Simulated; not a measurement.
## What MgI2 (model cell, started as fluorite) distorts into

Which phase does MgI2 (model cell, started as fluorite) fall into along its unstable mode, and how much energy does it gain?

Main program and level: unnamed code; DFT PBEsol, scalar-relativistic, plane waves, PAW.

The structure was built from a prototype and need not be the compound's stable phase.

**1. The starting structure**

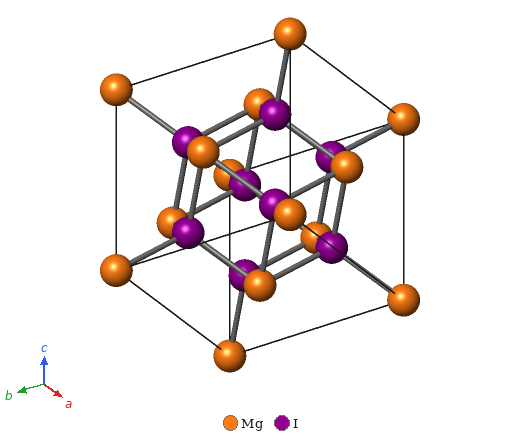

Start, viewed from a free direction; magnesium orange, iodine purple. This picture shows the conventional cell, with its axes. Some periodic images of atoms are drawn too.

**2. Phonons on a q mesh**

The cell comes from relaxations at this level that are not shown. Stability and thermal properties need the whole zone. Linear response on a 2×2×2 q mesh gives force constants as far as a supercell of that size would, and the tensors from the zone-centre run are typed in so that the long-range dipole term is interpolated apart.

Contents of input.yaml:

```yaml
crystal:
  lattice:
    - [0.0, 3.7074529804, 3.7074529804]
    - [3.7074529804, 0.0, 3.7074529804]
    - [3.7074529804, 3.7074529804, 0.0]
  atoms:
    - { symbol: Mg, position: [0.0, 0.0, 0.0] }
    - { symbol: I, position: [0.25, 0.25, 0.25] }
    - { symbol: I, position: [0.75, 0.75, 0.75] }
kpoints:
  mp_grid: { grid: [12, 12, 12] }
hamiltonian:
  xc: pbesol
scf:
  occupations: { method: fixed }
output:
  eigenvalues: true
phonons:
  method: dfpt
  qmesh: [2, 2, 2]
  temperatures: { t_max: 1000, t_step: 50 }
  qpath:
    path:
      - [[0.0, 0.0, 0.0], [0.5, 0.0, 0.5], [0.625, 0.25, 0.625]]
      - [[0.375, 0.375, 0.75], [0.0, 0.0, 0.0], [0.5, 0.5, 0.5], [0.5, 0.25, 0.75], [0.5, 0.0, 0.5]]
    npoints: 10
  non_analytic_term:
    high_frequency_dielectric_tensor: [[5.4922, 0.0, 0.0], [0.0, 5.4922, 0.0], [0.0, 0.0, 5.4922]]
    born_effective_charges:
      - { species: Mg, tensor: [[2.9083, 0.0, 0.0], [0.0, 2.9083, 0.0], [0.0, 0.0, 2.9083]] }
      - { species: I, tensor: [[-1.4541, 0.0, 0.0], [0.0, -1.4541, 0.0], [0.0, 0.0, -1.4541]] }
      - { species: I, tensor: [[-1.4541, 0.0, 0.0], [0.0, -1.4541, 0.0], [0.0, 0.0, -1.4541]] }
    source: "zone-centre run at this cell"
```

Command:

```console
dft run input.yaml --threads 4 --pin off --max-ram 7168MiB --backend cpu --events-out ev --progress --plain --runs-dir out
```

Numbers of over 12 decimals in the logs are rounded to 6 here.

What it wrote:

```text
Warning: phonons: the dynamical matrix that this run interpolates holds no multipole term above the dipole-dipole one, and a site of this crystal is no centre of inversion, so its interpolated transverse optical and acoustic branches and sound speeds can stay off near Gamma, and the density of states and the thermodynamics with them. What a run solves at a wave vector of phonons.qpoints, Gamma apart, where the deck admits one, is free of this, and under fd what a larger phonons.supercell samples
Engine: dft, x86_64-unknown-linux-gnu
Pseudopotentials: kind: paw
Pseudopotential: Mg, paw, valence charge 10, recommended cutoff 420 eV (normal), Mg.paw
Pseudopotential: I, paw, valence charge 17, recommended cutoff 420 eV (normal), I.paw
Functional definition: PBEsol
  exchange = pbesol_x
  correlation = pbesol_c
Crystal: 3 atoms, lattice volume = 101.919 Å³
Basis set: ecut = 420 eV, 1989 PW (Γ), exchange–correlation on 72×72×72 points (8 copies of the dense FFT grid, shifted against one another)
Bands: 27, of which v1, the nominal top of the filled ones, is band 22 counted from 1 (21 counted from 0)
Symmetry: 48 space group operations
k-points: 72 of 1728
Non-local potential: Mg, projectors of the file, l = 0: 3, l = 1: 2, l = 2: 1
Non-local potential: I, projectors of the file, l = 0: 2, l = 1: 2, l = 2: 2, l = 3: 2
PAW form: soft (Blöchl's): semilocal exchange-correlation on the pseudo side does not see the compensation charge
PAW frozen core: Mg, regenerated for the run's functional, and the local potential with it (the file was generated under x = pbe(κ = 0.804, μ = 0.219515), c = pbe(β = 0.066725))
PAW frozen core: I, regenerated for the run's functional, and the local potential with it (the file was generated under x = pbe(κ = 0.804, μ = 0.219515), c = pbe(β = 0.066725))
PAW one-centre angular grid: Mg, 110 points (default); XC on 64 Gauss nodes
PAW one-centre angular grid: I, 590 points (default); XC on 64 Gauss nodes
Initial density: superposition of atomic densities (neutral atoms: chi_scale 0, normalization atom), corrected by the library's trained network
Initial wavefunctions: pseudopotential atomic-orbital guess
Functional: x = pbesol(κ = 0.804, μ = 0.123457), c = pbesol(β = 0.046)
SCF iter   1: F=—  HF=-16778.578345 eV  |F-HF|=—  |Δ(HF+E_count)|=         —  Δρ=2.15e-3  dr2=2.94e-3  ethr=1.77e-3  ⟨swp⟩=5.2  Hψ=7415  notcnv=0  defer=193
preconditioner: auto → none  [insulator: Δε(μ)=0.654 eV  Ē_g=9.459 eV  n_scr=14 (ndim 8)  ℏωp=14.7 eV  f_vac=0.099  ε∞_Penn≈3.4]
SCF iter   2: F=—  HF=-16778.576796 eV  |F-HF|=—  |Δ(HF+E_count)|=   1.55e-3  Δρ=9.27e-4  dr2=5.58e-4  ethr=6.68e-6  ⟨swp⟩=2.8  Hψ=3397  notcnv=0  defer=211
SCF iter   3: F=—  HF=-16778.577032 eV  |F-HF|=—  |Δ(HF+E_count)|=   2.36e-4  Δρ=3.08e-4  dr2=1.39e-4  ethr=1.27e-6  ⟨swp⟩=2.0  Hψ=3535  notcnv=0  defer=210
SCF iter   4: F=—  HF=-16778.576995 eV  |F-HF|=—  |Δ(HF+E_count)|=   3.68e-5  Δρ=1.14e-4  dr2=7.80e-6  ethr=3.17e-7  ⟨swp⟩=2.8  Hψ=3122  notcnv=0  defer=210
SCF iter   5: F=—  HF=-16778.577004 eV  |F-HF|=—  |Δ(HF+E_count)|=   8.65e-6  Δρ=2.40e-5  dr2=1.14e-6  ethr=1.77e-8  ⟨swp⟩=2.0  Hψ=3404  notcnv=0  defer=203
SCF iter   6: F=—  HF=-16778.577005 eV  |F-HF|=—  |Δ(HF+E_count)|=   9.06e-7  Δρ=5.57e-6  dr2=6.79e-8  ethr=2.59e-9  ⟨swp⟩=3.0  Hψ=3171  notcnv=0  defer=195
SCF iter   7: F=—  HF=-16778.577005 eV  |F-HF|=—  |Δ(HF+E_count)|=   1.21e-8  Δρ=4.94e-7  dr2=3.67e-10  ethr=1.54e-10  ⟨swp⟩=2.0  Hψ=3384  notcnv=0  defer=195
SCF iter   8: F=—  HF=-16778.577005 eV  |F-HF|=—  |Δ(HF+E_count)|=  3.86e-10  Δρ=6.69e-8  dr2=1.05e-11  ethr=1.00e-12  ⟨swp⟩=2.8  Hψ=3461  notcnv=0  defer=195
SCF iter   9: F=-16778.577005 eV  HF=-16778.577005 eV  |F-HF|=7.28e-12  |Δ(HF+E_count)|=  7.28e-12  Δρ=7.45e-9  dr2=8.94e-14  ethr=1.00e-12  ⟨swp⟩=13.4  Hψ=11837  notcnv=0
SCF 1 converged in 9 iterations: F = -16778.577005 eV  dr2 = 8.94e-14
  greatest PAW one-centre occupation: 1.000 electrons in one spin orbital (limit 2), on the Mg atom at site 0 (counted from 0), in its partial waves of l = 0
NSCF: frozen V_eff on 72 k-points
NSCF: frozen V_eff on 163 k-points
DFPT response loops at q = (0, 0, 0) (fractional): preconditioner auto → Resta (q_TF=auto, 2.372 Å⁻¹)  ε∞=9.7 (no band partly filled); β = 1.00, the filter's whole step (`scf.mixing.beta` (0.50) is not read by the response loops at its default; to damp them type it under 1.00, their step now; it binds the ground state too); Broyden in place of MSR1
NSCF: frozen V_eff on 952 k-points
DFPT response loops at q = (0, 0, -0.5) (fractional): mixed as the last ones told, above
NSCF: frozen V_eff on 560 k-points
DFPT response loops at q = (0, -0.5, -0.5) (fractional): mixed as the last ones told, above
SCF converged after 9 iterations
Free energy (F): -16778.577005 eV
Harris-Foulkes:  -16778.577005 eV  (|F-HF|=7.28e-12)
Internal energy: -16778.577005 eV  (E = F + TS)
E sigma→0 (E₀):  -16778.577005 eV
Fermi energy:    6.206897 eV
--- Per-component energies (eV) ---
  E_band       = -1114.146121
  E_kinetic    = 454.909389
  E_local      = -5579.373993  (includes V_loc(G=0)·N_el)
  E_nonlocal   = -81.793054
  E_hartree    = 2624.444790
  E_xc         = -282.851443
  E_vxc        = -293.828846  (∫ρ·V_xc dr)
  E_paw        = -9755.334576  (= ΣΔE_a)
  E_vpaw       = -862.949196  (= ΣTr[D̂ρ^β])
  E_aug_tail   = 0.000018  (compensation charges beyond the density's cutoff)
  E_ewald      = -4159.461281
  E_core_change = 0.883146  (= ΣΔE_core)
  E_smearing   = -0.000000  (= −TS)
  E_closure    = -0.000000  (closes the sum)
  Σ components = -16778.577005   (vs F -16778.577005, Δ=0.00e0)
--- Band table (eV; the first three rows and the last of 72) ---
  k-point 0: bands = [... 18 lower, 3.0326, 5.0087, 5.0087, 5.0087, 6.8471, 9.1345, 9.1345, 9.1345, ... 1 higher]
  k-point 1: bands = [... 18 lower, 3.0446, 4.7664, 4.9359, 4.9359, 7.1526, 9.1827, 9.2123, 9.2123, ... 1 higher]
  k-point 2: bands = [... 18 lower, 3.0828, 4.3219, 4.7402, 4.7402, 7.7342, 9.4201, 9.4463, 9.4463, ... 1 higher]
  k-point 71: bands = [... 18 lower, 3.5908, 3.5908, 5.8471, 5.9929, 8.1056, 10.1377, 11.6131, 11.6131, ... 1 higher]
--- Phonons (Γ-DFPT): 2 representative perturbations + reference (Σ response iterations 6) ---
  ASR residual: 2.114e-5 → 0.000e0 eV/Å²; symmetrization residual: 1.336e-6 eV/Å²
  ASR residual per site (eV/Å²): 2.11e-5 2.07e-5 2.07e-5
  Γ frequencies (cm⁻¹): 0.00 0.00 0.00 41.90 41.90 41.90 84.32 84.32 84.32
--- Phonons (arbitrary-q DFPT): 3 irreducible q on the 2×2×2 mesh ---
  q = [0.0000, 0.0000, 0.0000] (star 1, of the zone-centre solve; hermiticity 1.58e-6, symmetrization 1.71e-11): -0.00 0.00 0.00 41.90 41.90 41.90 84.32 84.32 84.32
  q = [0.0000, 0.0000, -0.5000] (star 4, 2 solved perturbations on 476 of 1728 k-point pairs; hermiticity 2.45e-5, symmetrization 4.82e-6): -45.90 -45.90 43.91 70.85 70.85 72.06 72.06 75.88 129.93
  q = [0.0000, -0.5000, -0.5000] (star 3, 4 solved perturbations in 886 linear systems a pass and spin channel, the states on 280 of 1728 k-point pairs; hermiticity 1.13e-6, symmetrization 1.02e-8): -96.03 -61.89 -61.89 -57.47 -57.47 103.81 103.81 116.40 199.94
  sum rule: each row above includes the acoustic sum rule's correction from the zone centre's row sums; it moved no ω² by more than (0.49 cm⁻¹)²
  mesh force constants: q→R imaginary residual 1.36e-16; ASR residual 2.114e-5 → 0.000e0 eV/Å²; symmetrization residual 2.665e-15 eV/Å²
  interpolated dispersion: 63 rows × 9 modes
  density of states and harmonic sums: on the 16×16×16 q-mesh, interpolated from the force constants of a 2×2×2 supercell (with the dipole–dipole term of supplied tensors)
  largest difference from the sums on the solved wave vectors: F 7.43e-2 eV, S 8.93e-5 and C_V 1.50e-5 eV/K
  zero-point energy: 0.032211 eV/cell   skipped modes (ω ≤ 0): 439, of them read as no rigid motion or as one in doubt: 436 (3.075e0 modes/cell left out, lowest -96.03 cm⁻¹)   left out of the sums: 3.42e-1 of the cell's modes: C_V's classical limit lies that fraction below 3 k_B per atom; for a crystal, a wire or a layer, F and S can be off by more, and a phonons.interpolated_qmesh denser along its periods is the remedy for the sampling
```

Run time: 99 s. Hardware: 4 threads of Intel Xeon Platinum 8488C (Sapphire Rapids), shared host; peak memory 2.9 GiB.

This step gave:

```
gap on the k-mesh                                       : 0.6402 eV
volume per atom                                         : 33.97 Å³
sum-rule residual before enforcement                    : 2.11e-5 eV/Å²
lowest frequency on the path                            : -96.03 cm⁻¹
point group                                             : m-3m
highest frequency on the path or at a solved wavevector : 199.9 cm⁻¹
highest optical mode at the zone centre (no LO-TO term) : 84.32 cm⁻¹
lowest optical zone-centre mode                         : 41.9 cm⁻¹
lowest mode on the q mesh (acoustic modes at Γ apart)   : -96.03 cm⁻¹
```

Frequencies (cm⁻¹) solved at each irreducible wavevector; negative means imaginary. Frequencies by wavevector, by row:

```tsv
q in reciprocal lattice units	star	mode 1	mode 2	mode 3	mode 4	mode 5	mode 6	mode 7	mode 8	mode 9
0 0 0	1	0	0	0	41.9	41.9	41.9	84.3	84.3	84.3
0 0 -0.5	4	-45.9	-45.9	43.9	70.8	70.8	72.1	72.1	75.9	129.9
0 -0.5 -0.5	3	-96	-61.9	-61.9	-57.5	-57.5	103.8	103.8	116.4	199.9
```

Interpolated from a 2×2×2 q mesh, with the LO-TO term (at Γ the limit along the path; where Γ stands inside the path, tables give the limit on arrival). The phonon branches at the labelled points (cm⁻¹):

```tsv
point	branch 1	branch 2	branch 3	branch 4	branch 5	branch 6	branch 7	branch 8	branch 9
Γ	0	0	0	42	42	84	84	84	188
X	-96	-62	-62	-58	-58	104	104	116	200
U	-84	-43	-42	-42	37	98	101	116	158
jump to K	-84	-43	-42	-42	37	98	101	116	158
Γ	0	0	0	42	42	84	84	84	188
L	-46	-46	44	71	71	72	72	76	130
W	-77	-76	-69	63	63	113	114	123	123
X	-96	-62	-62	-58	-58	104	104	116	200
```

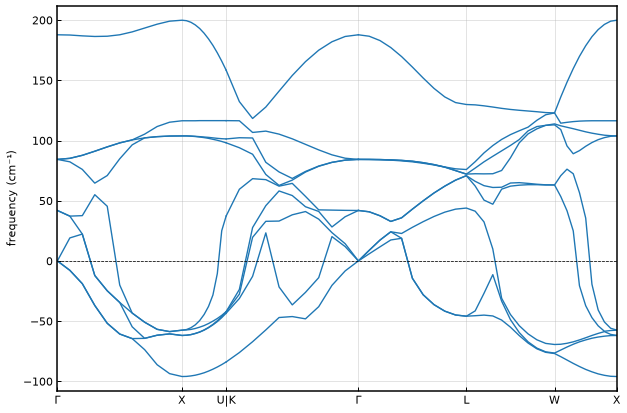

Phonon branches along the path.

Symmetry leaves 3 wavevectors to solve. The lowest mode among them, the acoustic zeros apart, lies at q = (0, -0.5, -0.5) and is imaginary, 96.0i cm⁻¹, so the energy falls along it.

**3. The mode frozen in, largest atomic shift 0 Å**

The mode followed lies at q = (0, -0.5, -0.5) with frequency 61.9i cm⁻¹ and is 2-fold degenerate, one of the unstable modes though not the softest. At small amplitude the distorted cell has space group no. 64 by a symmetry search on the positions. The undistorted cell that holds it gives the zero of energy on the same k mesh.

System of this step: MgI2 (model cell, started as fluorite). Symmetry: Fm-3m, No. 225, cubic system. Conventional cell: a = 7.415 Å, b = 7.415 Å, c = 7.415 Å, α = 90.00°, β = 90.00°, γ = 90.00°. Nearest to Mg lie 8 I at 3.21 Å. Nearest to I lie 4 Mg at 3.21 Å. Farther neighbours and most contacts between anions are not listed.

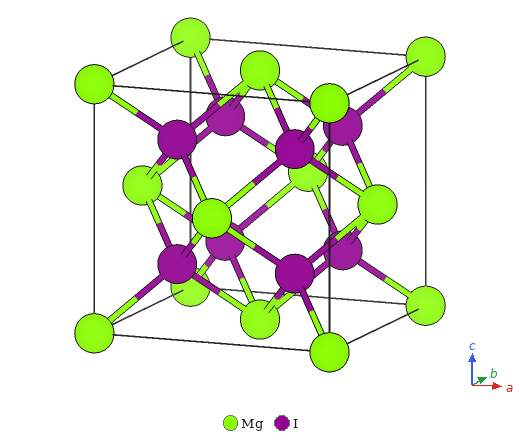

The cell of this step (magnesium green, iodine purple). Some periodic images of atoms are drawn too.

Contents of input.yaml:

```yaml
crystal:
  lattice:
    - [0.0, -3.7074529804, -3.7074529804]
    - [0.0, 3.7074529804, -3.7074529804]
    - [7.4149059608, 0.0, 0.0]
  atoms:
    - { symbol: Mg, position: [0.5, 0.5, 0.5] }
    - { symbol: Mg, position: [0.0, 0.0, 0.0] }
    - { symbol: I, position: [0.0, 0.5, 0.75] }
    - { symbol: I, position: [0.5, 0.0, 0.25] }
    - { symbol: I, position: [0.0, 0.5, 0.25] }
    - { symbol: I, position: [0.5, 0.0, 0.75] }
kpoints:
  mp_grid: { grid: [6, 6, 4] }
hamiltonian:
  xc: pbesol
scf:
  occupations: { method: gaussian, width: 0.02 }
output:
  forces: true
  stress: true
  eigenvalues: true
```

What it wrote:

```text
[...]
Crystal: 6 atoms, lattice volume = 203.839 Å³
Basis set: ecut = 420 eV, 4001 PW (Γ), exchange–correlation on 72×72×100 points (8 copies of the dense FFT grid, shifted against one another)
Bands: 53, of which v1, the nominal top of the filled ones, is band 44 counted from 1 (43 counted from 0)
Symmetry: 32 space group operations
[...]
k-points: 30 of 144
[...]
k-point 0: bands = [... 40 lower, 5.0093, 5.6652, 5.6652, 6.2076, 6.8469, 7.1392, 9.1345, 9.1346, ... 4 higher]
  k-point 1: bands = [... 40 lower, 5.1039, 5.5625, 5.5625, 5.5667, 7.2491, 7.3927, 8.9778, 9.5585, ... 4 higher]
  k-point 2: bands = [... 40 lower, 5.3284, 5.3284, 5.3284, 5.3284, 7.4949, 7.4949, 9.2274, 9.2274, ... 4 higher]
  k-point 29: bands = [... 40 lower, 5.8477, 5.8477, 5.9935, 5.9935, 8.1056, 8.1056, 10.1379, 10.1379, ... 4 higher]
[key lines of the parts left out:]
SCF converged after 6 iterations
Free energy (F): -33557.151964 eV
Fermi energy:    6.527580 eV
P = ⅓ Tr σ = 0.0052 GPa (0.052 kbar)
```

Run time: 2.9 s. Hardware: 4 threads; peak memory 0.71 GiB; 11 s of CPU time.

This step gave:

```yaml
pressure: 0.005239 GPa
gap_on_the_k_mesh: 0.6393 eV
energy_from_the_undistorted_cell: 0 meV/atom
```

At this level the gap is 0.64 eV on the k-mesh of the self-consistent run, which can miss the band edges.

**4. The mode frozen in, largest atomic shift 0.6 Å**

The atoms are moved along the unstable eigenvector, the largest shift by 0.6 Å, with the cell fixed.

input.yaml, the sections that differ from step 3:

```yaml
crystal:
  lattice:
    - [0.0, -3.7074529804, -3.7074529804]
    - [0.0, 3.7074529804, -3.7074529804]
    - [7.4149059608, 0.0, 0.0]
  atoms:
    - { symbol: Mg, position: [0.5, 0.5, 0.5] }
    - { symbol: Mg, position: [0.0, 0.0, 0.0] }
    - { symbol: I, position: [-0.0809180862, 0.5809180862, 0.75] }
    - { symbol: I, position: [0.5809180862, -0.0809180862, 0.25] }
    - { symbol: I, position: [0.0809180862, 0.4190819138, 0.25] }
    - { symbol: I, position: [0.4190819138, 0.0809180862, 0.75] }
# kpoints, hamiltonian, scf, output: as in step 3
```

What it wrote:

```text
[...]
Crystal: 6 atoms, lattice volume = 203.839 Å³
Basis set: ecut = 420 eV, 4001 PW (Γ), exchange–correlation on 72×72×100 points (8 copies of the dense FFT grid, shifted against one another)
Bands: 53, of which v1, the nominal top of the filled ones, is band 44 counted from 1 (43 counted from 0)
Symmetry: 8 space group operations
[...]
k-points: 39 of 144
[...]
k-point 0: bands = [... 40 lower, 5.1260, 5.3955, 5.4383, 5.5000, 7.0964, 7.8676, 8.6380, 8.9714, ... 4 higher]
  k-point 1: bands = [... 40 lower, 5.1701, 5.3848, 5.3891, 5.4292, 7.6151, 7.7342, 8.6438, 9.3241, ... 4 higher]
  k-point 2: bands = [... 40 lower, 5.2763, 5.2763, 5.3336, 5.3336, 7.7085, 7.7085, 9.1851, 9.1851, ... 4 higher]
  k-point 38: bands = [... 40 lower, 5.7925, 5.7925, 5.8819, 5.8819, 7.8934, 7.8934, 9.8314, 9.8314, ... 4 higher]
[key lines of the parts left out:]
SCF converged after 6 iterations
Free energy (F): -33557.610397 eV
Fermi energy:    6.523679 eV
P = ⅓ Tr σ = 0.7774 GPa (7.774 kbar)
```

It took 3.3 s on 4 threads; peak memory 0.75 GiB.

This step gave:

```
pressure                         : 0.7774 GPa
gap on the k-mesh                : 1.063 eV
energy from the undistorted cell : -76.41 meV/atom
```

The energy, extrapolated to zero smearing, is -76.41 meV/atom against the undistorted cell.

The run ends at a pressure of 0.78 GPa, with forces up to 0.037 eV/Å.

**5. Energy along the mode, all amplitudes (two of the runs are shown above)**

An imaginary frequency means negative curvature, so the energy should fall and then rise again as anharmonic terms take over.

Numbers from this step:

```yaml
depth_at_the_lowest_point_sampled: 76.41 meV/atom
largest_atomic_shift_at_that_point: 0.6 Å
```

Energy from the parent against largest atomic shift:

```tsv
largest atomic shift (Å)	energy from the parent (meV/atom)
0.000	0
0.040	-0.961
0.080	-3.76
0.140	-10.9
0.220	-24.2
0.320	-43.0
0.450	-64.2
0.600	-76.4
```

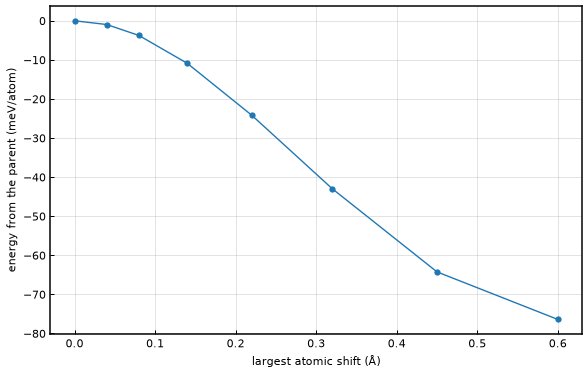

Energy from the parent, plotted against largest atomic shift.

Displacement at unit largest shift by atom:

```tsv
atom	x (Å)	y (Å)	z (Å)	size
Mg1	0.00	0.00	0.00	0.00
Mg2	0.00	0.00	0.00	0.00
I3	0.00	1.00	0.00	1.00
I4	0.00	-1.00	0.00	1.00
I5	0.00	-1.00	0.00	1.00
I6	0.00	1.00	0.00	1.00
```

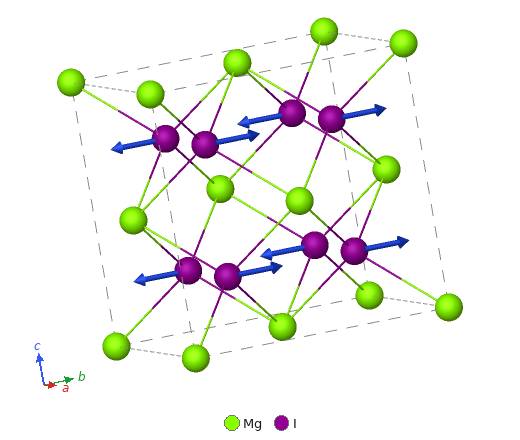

Displacement at unit largest shift as arrows, the longest 1 Å. Some periodic images of atoms are drawn too.

The lowest of the steps tried is the last one, at 0.6 Å, 76.4 meV/atom below the parent; the bottom of the well need not coincide with a step.

(Part 1 of 2 ends here.)

[Logs are printed without paths, hosts, clocks, repeated set-up lines and the standing remarks that a program may print on its own settings, such as how far it seeks lower states.]

[Hosts, paths, dates, database ids (printed as entryN), source tags and the programs' standing remarks are cut or masked in the printed files.]
